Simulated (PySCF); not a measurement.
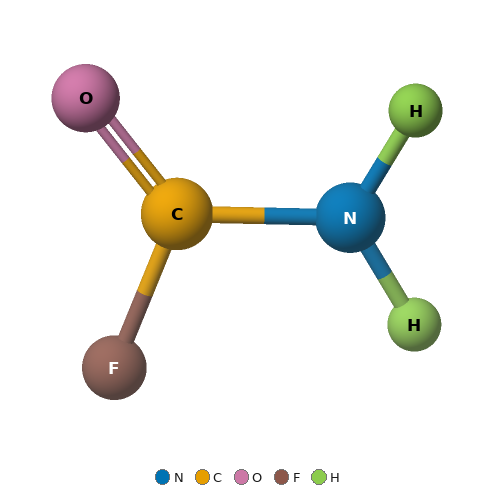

The geometry was computed by an optimisation with PBE0-D3(BJ)/def2-SVP. No frequency run is at hand to confirm it as a minimum.

What does the picture show?

Formula CH2FNO. As SMILES it reads `NC(=O)F`. It has no ring. Among its groups: amide, C–F bond. This geometry has Cs symmetry. All atoms lie on one plane. Coordination: 1 N trigonal planar; 1 C trigonal planar.

Timing: the PBE0-D3(BJ)/def2-SVP geometry optimisation behind this (6 atoms in its input) took 11 s (wall time) on one thread of Arm Neoverse V2, with a peak memory of 0.3 GiB. The host was shared with other jobs.
